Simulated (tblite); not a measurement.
# Geometry relaxation, with input and output: C$_{7}$H$_{8}$F$_{2}$Si (part 1 of 3)

C$_{7}$H$_{8}$F$_{2}$Si, SMILES C#CCC(=C)[SiH2]C=C(F)F, computed with GFN2-xTB geometry optimisation, gas phase (tblite 0.8.0).

It belongs to a series of runs on one base structure; here: SiH2 inserted into a C-C bond.

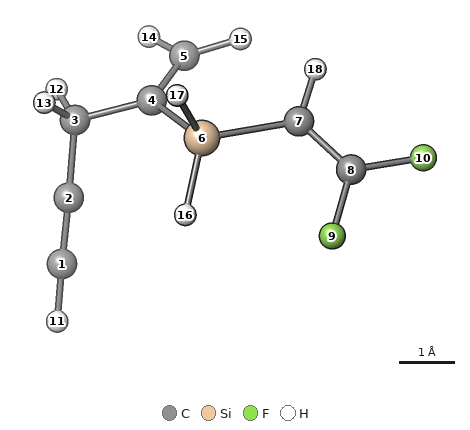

The input geometry (ball-and-stick view, seen at a tilt; atoms are numbered from 1 in the order of the input).

## Input
```
{"job": {"kind": "relax", "xc": "GFN2-xTB", "basis": "xTB"}, "charge": 0, "multiplicity": 1}
C      2.945500    -1.363400     0.542600
C      2.474600    -0.496100    -0.195200
C      1.962700     0.538000    -1.052200
C      0.534200     0.749500    -0.775500
C      0.151000     1.963200    -0.349400
Si    -0.679500    -0.616200    -0.958000
C     -2.192400    -0.069700    -0.070000
C     -2.919400    -0.863500     0.698100
F     -2.536200    -2.181500     0.837400
F     -4.048800    -0.473800     1.354800
H      3.325500    -2.130800     1.174700
H      2.482900     1.519500    -0.891500
H      2.033400     0.222300    -2.103000
H      0.963300     2.699300    -0.282300
H     -0.878000     2.195200    -0.124100
H     -0.178700    -1.919100    -0.503600
H     -0.928700    -0.733100    -2.413100
H     -2.520300     0.966300    -0.166300
```

The first line tells a small driver script what to run in tblite; the rest is the geometry in Å.

Hardware: 1 CPU thread, shared host.

Launched with:
```bash
OMP_NUM_THREADS=1 python <driver script> task.json out
```

## What the program printed
```
step      E/eV     max force
  0    -819.21983    3.962
  1    -819.11773   10.292
  2    -819.49389    1.433
  3    -819.54789    1.326
  4    -819.60745    0.632
  5    -819.65930    0.375
  6    -819.66758    0.346
  7    -819.68126    0.442
  8    -819.68862    0.351
  9    -819.69687    0.268
 10    -819.70364    0.213
 11    -819.70749    0.173
 12    -819.71097    0.146
 13    -819.71359    0.146
 14    -819.71568    0.137
 15    -819.71712    0.093
 16    -819.71828    0.090
 17    -819.71926    0.102
 18    -819.72015    0.075
 19    -819.72109    0.077
 20    -819.72219    0.075
 21    -819.72347    0.103
 22    -819.72477    0.100
 23    -819.72582    0.069
 24    -819.72661    0.066
 25    -819.72731    0.078
 26    -819.72802    0.085
 27    -819.72875    0.064
 28    -819.72942    0.052
 29    -819.73002    0.057
 30    -819.73067    0.076
 31    -819.73152    0.085
 32    -819.73259    0.076
 33    -819.73367    0.070
 34    -819.73441    0.056
 35    -819.73480    0.048
 36    -819.73504    0.034
 37    -819.73529    0.036
 38    -819.73554    0.035
 39    -819.73572    0.026
 40    -819.73582    0.026
 41    -819.73590    0.022
 42    -819.73598    0.023
 43    -819.73607    0.025
 44    -819.73616    0.027
 45    -819.73627    0.027
 46    -819.73641    0.035
 47    -819.73660    0.040
 48    -819.73680    0.035
 49    -819.73694    0.024
 50    -819.73703    0.021
 51    -819.73710    0.020
 52    -819.73718    0.021
 53    -819.73730    0.026
 54    -819.73744    0.027
 55    -819.73759    0.027
 56    -819.73776    0.032
 57    -819.73800    0.037
 58    -819.73833    0.045
 59    -819.73873    0.045
 60    -819.73914    0.038
 61    -819.73949    0.035
 62    -819.73976    0.033
 63    -819.74009    0.045
 64    -819.74051    0.052
 65    -819.74091    0.051
 66    -819.74128    0.048
 67    -819.74162    0.033
 68    -819.74190    0.036
 69    -819.74211    0.032
 70    -819.74228    0.038
 71    -819.74242    0.034
 72    -819.74257    0.029
 73    -819.74275    0.030
 74    -819.74293    0.030
 75    -819.74308    0.025
 76    -819.74319    0.025
 77    -819.74331    0.025
 78    -819.74347    0.046
 79    -819.74369    0.054
 80    -819.74394    0.059
 81    -819.74417    0.033
 82    -819.74437    0.031
 83    -819.74455    0.050
 84    -819.74481    0.058
 85    -819.74512    0.058
 86    -819.74534    0.029
 87    -819.74547    0.020
 88    -819.74554    0.024
 89    -819.74562    0.022
 90    -819.74573    0.033
 91    -819.74590    0.032
 92    -819.74605    0.035
 93    -819.74617    0.037
 94    -819.74634    0.047
 95    -819.74660    0.045
 96    -819.74684    0.048
 97    -819.74702    0.040
 98    -819.74715    0.035
 99    -819.74730    0.041
100    -819.74747    0.033
101    -819.74760    0.030
102    -819.74769    0.019
103    -819.74775    0.026
104    -819.74782    0.028
105    -819.74795    0.036
106    -819.74806    0.078
107    -819.74811    0.081
108    -819.74818    0.019
109    -819.74822    0.020
110    -819.74826    0.019
111    -819.74831    0.024
112    -819.74834    0.014
113    -819.74836    0.016
114    -819.74839    0.016
115    -819.74843    0.020
116    -819.74846    0.014
117    -819.74848    0.010
118    -819.74850    0.012
119    -819.74853    0.017
120    -819.74859    0.026
121    -819.74870    0.030
122    -819.74884    0.031
123    -819.74898    0.032
124    -819.74911    0.033
125    -819.74925    0.041
126    -819.74944    0.044
127    -819.74969    0.039
128    -819.74993    0.028
129    -819.75010    0.057
130    -819.75026    0.033
131    -819.75043    0.036
132    -819.75076    0.043
133    -819.75105    0.054
134    -819.75138    0.051
135    -819.75162    0.040
136    -819.75180    0.044
137    -819.75202    0.030
138    -819.75224    0.031
139    -819.75247    0.038
140    -819.75278    0.030
141    -819.75306    0.044
142    -819.75334    0.052
143    -819.75357    0.041
144    -819.75375    0.041
145    -819.75389    0.032
146    -819.75404    0.042
147    -819.75417    0.025
148    -819.75428    0.027
149    -819.75437    0.022
150    -819.75449    0.023
151    -819.75455    0.023
152    -819.75460    0.016
153    -819.75464    0.020
154    -819.75469    0.016
155    -819.75472    0.012
156    -819.75475    0.011
157    -819.75477    0.011
158    -819.75479    0.011
159    -819.75481    0.013
160    -819.75482    0.008
```

## Trajectory as extended XYZ (Å, eV, eV/Å), 27 of the 161 frames kept, from step=0 to step=160
```
18
Properties=species:S:1:pos:R:3:forces:R:3 step=0 energy=-819.21983
C     2.9455   -1.3634    0.5426   -1.2050   2.1310  -1.8250
C     2.4746   -0.4961   -0.1952    1.8250  -2.6880   2.2670
C     1.9627    0.5380   -1.0522    0.5800   0.4250  -0.4740
C     0.5342    0.7495   -0.7755   -0.7940   1.6830   0.9390
C     0.1510    1.9632   -0.3494    0.8450  -0.4550  -0.3750
Si   -0.6795   -0.6162   -0.9580    0.3780  -1.4250  -0.9540
C    -2.1924   -0.0697   -0.0700   -1.3960   0.4570   0.7460
C    -2.9194   -0.8635    0.6981    0.4150  -0.2290  -0.3420
F    -2.5362   -2.1815    0.8374   -1.2080   1.4040   0.4200
F    -4.0488   -0.4738    1.3548    1.1560  -1.0390  -0.4340
H     3.3255   -2.1308    1.1747   -0.2300   0.4510  -0.3510
H     2.4829    1.5195   -0.8915    0.0600  -0.9100  -0.2250
H     2.0334    0.2223   -2.1030    0.3780   0.0650   0.1140
H     0.9633    2.6993   -0.2823   -0.9140   0.1450   0.2110
H    -0.8780    2.1952   -0.1241    0.4070   0.3060   0.0430
H    -0.1787   -1.9191   -0.5036   -0.0660   0.1590   0.0700
H    -0.9287   -0.7331   -2.4131   -0.1680  -0.0100   0.0850
H    -2.5203    0.9663   -0.1663   -0.0650  -0.4710   0.0850
18
Properties=species:S:1:pos:R:3:forces:R:3 step=6 energy=-819.66758
C     2.9346   -1.3527    0.5315    0.0630  -0.1370   0.1030
C     2.5189   -0.5015   -0.1957   -0.0150   0.0340  -0.1220
C     1.9722    0.5233   -1.0529    0.0780   0.0730  -0.0920
C     0.5247    0.7655   -0.7400    0.1090   0.0010  -0.0550
C     0.1679    1.9787   -0.3532   -0.0160   0.1760   0.0950
Si   -0.6766   -0.6568   -0.9957    0.1290   0.0500  -0.0530
C    -2.2039   -0.0559   -0.0881   -0.1180   0.0040  -0.0720
C    -2.9021   -0.8567    0.6712   -0.1800  -0.2460   0.1640
F    -2.6304   -2.1392    0.8899    0.0550  -0.1580  -0.0100
F    -4.0034   -0.5587    1.3570   -0.0970   0.1580   0.0560
H     3.3119   -2.1031    1.1556    0.0490  -0.0510   0.0720
H     2.5222    1.4560   -0.9088    0.1960  -0.0160  -0.0180
H     2.0739    0.2204   -2.0975    0.0400  -0.0950  -0.0530
H     0.9060    2.7601   -0.2543   -0.0910   0.1440   0.0530
H    -0.8463    2.2379   -0.1154   -0.0010   0.1070   0.0320
H    -0.1761   -1.9305   -0.4856   -0.0420   0.0390   0.0260
H    -0.9539   -0.7411   -2.4341   -0.0920  -0.0640  -0.0710
H    -2.5484    0.9604   -0.1603   -0.0650  -0.0200  -0.0560
18
Properties=species:S:1:pos:R:3:forces:R:3 step=12 energy=-819.71097
C     2.9400   -1.3627    0.5338    0.0430  -0.0530   0.0430
C     2.5322   -0.5182   -0.2079   -0.0840   0.1100  -0.0450
C     2.0019    0.5243   -1.0650   -0.0920   0.0270  -0.0140
C     0.5475    0.8018   -0.7495    0.0110  -0.0790  -0.0130
C     0.1782    2.0091   -0.3394    0.0230   0.0500  -0.0320
Si   -0.6755   -0.6294   -1.0064    0.1310   0.0440  -0.0100
C    -2.2361   -0.0922   -0.1028   -0.0020   0.0040   0.0150
C    -2.9265   -0.8851    0.6791    0.0540   0.0050  -0.0480
F    -2.6513   -2.1656    0.9039   -0.0630  -0.0760   0.0630
F    -4.0135   -0.5478    1.3736   -0.0310  -0.0390   0.0160
H     3.3206   -2.1057    1.1682    0.0050  -0.0120   0.0050
H     2.5964    1.4352   -0.9281   -0.0050  -0.0690  -0.0330
H     2.0927    0.1980   -2.1076   -0.0110   0.0200   0.0420
H     0.8803    2.8226   -0.2289    0.0740  -0.0170   0.0200
H    -0.8410    2.2678   -0.1029    0.0450  -0.0800  -0.0190
H    -0.1893   -1.9068   -0.4776   -0.0030   0.1150  -0.0130
H    -0.9829   -0.7619   -2.4431    0.0060   0.0250   0.0570
H    -2.5824    0.9229   -0.1758   -0.1020   0.0250  -0.0350
18
Properties=species:S:1:pos:R:3:forces:R:3 step=18 energy=-819.72015
C     2.9447   -1.3618    0.5312    0.0060  -0.0220   0.0280
C     2.5201   -0.5175   -0.2020    0.0080   0.0240  -0.0450
C     2.0031    0.5224   -1.0692   -0.0020   0.0020  -0.0150
C     0.5574    0.8146   -0.7533   -0.0200  -0.0430  -0.0250
C     0.1928    2.0221   -0.3429    0.0180  -0.0220   0.0220
Si   -0.6692   -0.6057   -1.0054   -0.0630  -0.0300   0.0250
C    -2.2450   -0.0997   -0.1026    0.0000  -0.0070  -0.0140
C    -2.9291   -0.9002    0.6794   -0.0150   0.0270  -0.0060
F    -2.6684   -2.1821    0.9199    0.0360   0.0550  -0.0070
F    -4.0182   -0.5558    1.3712   -0.0340  -0.0350  -0.0150
H     3.3223   -2.1044    1.1680    0.0020  -0.0050   0.0050
H     2.6133    1.4218   -0.9412    0.0010   0.0110  -0.0090
H     2.0898    0.1913   -2.1093   -0.0030  -0.0270   0.0100
H     0.8992    2.8290   -0.2183    0.0250   0.0190   0.0050
H    -0.8299    2.2564   -0.1049    0.0100   0.0560   0.0060
H    -0.1828   -1.8756   -0.4719    0.0380   0.0250   0.0210
H    -0.9867   -0.7558   -2.4348    0.0130   0.0420  -0.0050
H    -2.6224    0.9072   -0.1904   -0.0230  -0.0690   0.0180
18
Properties=species:S:1:pos:R:3:forces:R:3 step=25 energy=-819.72731
C     2.9450   -1.3593    0.5329    0.0040  -0.0130   0.0050
C     2.5234   -0.5190   -0.2069   -0.0050  -0.0060   0.0110
C     2.0015    0.5140   -1.0792    0.0300  -0.0180  -0.0080
C     0.5591    0.8186   -0.7587    0.0200   0.0160   0.0360
C     0.2160    2.0276   -0.3356   -0.0060   0.0240  -0.0090
Si   -0.6773   -0.5924   -0.9983   -0.0600   0.0260   0.0420
C    -2.2687   -0.1089   -0.1046   -0.0120   0.0200  -0.0070
C    -2.9452   -0.9120    0.6814    0.0110  -0.0240  -0.0130
F    -2.6520   -2.1825    0.9404    0.0110   0.0030   0.0300
F    -4.0531   -0.5867    1.3534    0.0190  -0.0440  -0.0380
H     3.3236   -2.1026    1.1686    0.0030   0.0050   0.0080
H     2.6172    1.4116   -0.9648   -0.0070   0.0110  -0.0180
H     2.0843    0.1659   -2.1134   -0.0230  -0.0040  -0.0230
H     0.9330    2.8245   -0.2084    0.0410   0.0120  -0.0030
H    -0.8021    2.2821   -0.1014   -0.0350   0.0200   0.0330
H    -0.1476   -1.8363   -0.4472   -0.0240  -0.0240  -0.0080
H    -0.9833   -0.7200   -2.4317   -0.0100  -0.0190  -0.0040
H    -2.6825    0.8816   -0.2029    0.0410   0.0150  -0.0350
18
Properties=species:S:1:pos:R:3:forces:R:3 step=31 energy=-819.73152
C     2.9462   -1.3617    0.5345   -0.0170   0.0490  -0.0380
C     2.5260   -0.5223   -0.2089    0.0020  -0.0190   0.0270
C     1.9987    0.5064   -1.0870   -0.0050  -0.0190   0.0310
C     0.5604    0.8261   -0.7471    0.0270   0.0440  -0.0120
C     0.2331    2.0423   -0.3290    0.0210  -0.0150   0.0240
Si   -0.6873   -0.5769   -0.9840    0.0780   0.0170  -0.0280
C    -2.2870   -0.1104   -0.1078    0.0170   0.0000   0.0180
C    -2.9518   -0.9253    0.6757   -0.0110   0.0050   0.0260
F    -2.6242   -2.1805    0.9661    0.0440   0.0030  -0.0320
F    -4.0805   -0.6312    1.3244   -0.0290   0.0170  -0.0100
H     3.3269   -2.1004    1.1765   -0.0170   0.0400  -0.0290
H     2.6189    1.4049   -0.9932   -0.0120  -0.0430  -0.0050
H     2.0646    0.1472   -2.1202   -0.0360   0.0070   0.0360
H     0.9681    2.8263   -0.2062   -0.0360  -0.0090  -0.0160
H    -0.7814    2.3108   -0.0827    0.0510  -0.0040   0.0080
H    -0.1463   -1.8167   -0.4386   -0.0270  -0.0570   0.0100
H    -0.9862   -0.7061   -2.4193   -0.0110  -0.0150  -0.0040
H    -2.7068    0.8737   -0.2297   -0.0390   0.0010  -0.0070
18
Properties=species:S:1:pos:R:3:forces:R:3 step=37 energy=-819.73529
C     2.9468   -1.3571    0.5329    0.0020   0.0000   0.0160
C     2.5211   -0.5217   -0.2099   -0.0020   0.0020  -0.0130
C     1.9935    0.4993   -1.0916   -0.0220   0.0210  -0.0200
C     0.5660    0.8375   -0.7367   -0.0320  -0.0130   0.0090
C     0.2561    2.0559   -0.3145   -0.0090   0.0030   0.0020
Si   -0.6842   -0.5637   -0.9711    0.0030  -0.0240  -0.0050
C    -2.2950   -0.1078   -0.1058    0.0020   0.0070  -0.0090
C    -2.9540   -0.9327    0.6723    0.0150   0.0050  -0.0150
F    -2.5858   -2.1725    0.9814    0.0040  -0.0020   0.0020
F    -4.1093   -0.6730    1.2885    0.0130   0.0110  -0.0070
H     3.3277   -2.0893    1.1790    0.0130  -0.0170   0.0160
H     2.6248    1.3895   -1.0205    0.0250   0.0150  -0.0040
H     2.0313    0.1271   -2.1197    0.0100  -0.0180  -0.0220
H     0.9978    2.8348   -0.2080   -0.0050  -0.0030   0.0030
H    -0.7515    2.3359   -0.0572    0.0040  -0.0100   0.0170
H    -0.1604   -1.8164   -0.4306   -0.0160   0.0090  -0.0050
H    -0.9918   -0.6996   -2.4068    0.0190   0.0070   0.0280
H    -2.7418    0.8602   -0.2582   -0.0250   0.0070   0.0070
```

Timing: the GFN2-xTB geometry optimisation behind this (18 atoms in its input) took 2.3 s (wall time) on one thread of Arm Neoverse N1, with a peak memory of 0.18 GiB. The machine was shared, so the time is rough.
